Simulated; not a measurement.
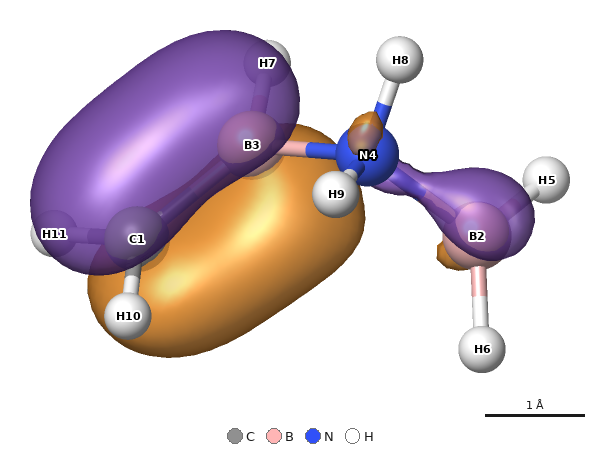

*CH7B2N (SMILES B[NH2+]B[CH2]) (charge +1, doublet). One frontier orbital at ±0.15 Å⁻³ᐟ² (orange and purple are the two phases), seen at a tilt.*

Geometry: PBE0-D3(BJ)/def2-SVP.

Theory: isolated molecule in a Gaussian basis; Kohn-Sham density functional theory, functional PBE0.

The calculation's input:

```
crystal:
  periodic: [false, false, false]
  atoms:
    - {symbol: C, position_ang: [0.177112, -0.191243, 2.163241]}
    - {symbol: B, position_ang: [-0.042518, 1.411841, -0.898211]}
    - {symbol: B, position_ang: [-0.140556, 1.167097, 1.586092]}
    - {symbol: N, position_ang: [0.713782, 1.702116, 0.390274]}
    - {symbol: H, position_ang: [-0.932778, 2.161721, -1.171299]}
    - {symbol: H, position_ang: [0.287455, 0.435508, -1.504453]}
    - {symbol: H, position_ang: [-1.024163, 1.901025, 1.922737]}
    - {symbol: H, position_ang: [0.798690, 2.719398, 0.520465]}
    - {symbol: H, position_ang: [1.648209, 1.277688, 0.387179]}
    - {symbol: H, position_ang: [0.968049, -0.860173, 1.802814]}
    - {symbol: H, position_ang: [-0.396719, -0.581472, 3.010834]}
basis:
  gaussian:
    orbitals: def2-TZVPD
output:
  forces: true
  orbitals: {seedname: orbitals}
total_charge: 1
hamiltonian:
  xc: pbe0
magnetization:
  spin_polarized: true
  initial_magnetization: 1
```

Launched as:

```sh
dft run input.yaml --threads 2 --pin off --max-ram 4350MiB --events-out events.jsonl --progress --plain --runs-dir runs
```

### Which orbital is it: HOMO (β) or LUMO (β)?

The LUMO (β), at −9.16 eV. By Hirshfeld shares it lies mainly on C1 (about 40 %), B3 (about 35 %) and B2 (about 10 %); π-bonding across C1–B3.

Run time: the run behind this (11 atoms in its input) needed 13 s (wall time) on 2 threads of Intel Xeon Platinum 8259CL (Skylake/Cascade Lake). The host was shared, and the program was a development build.
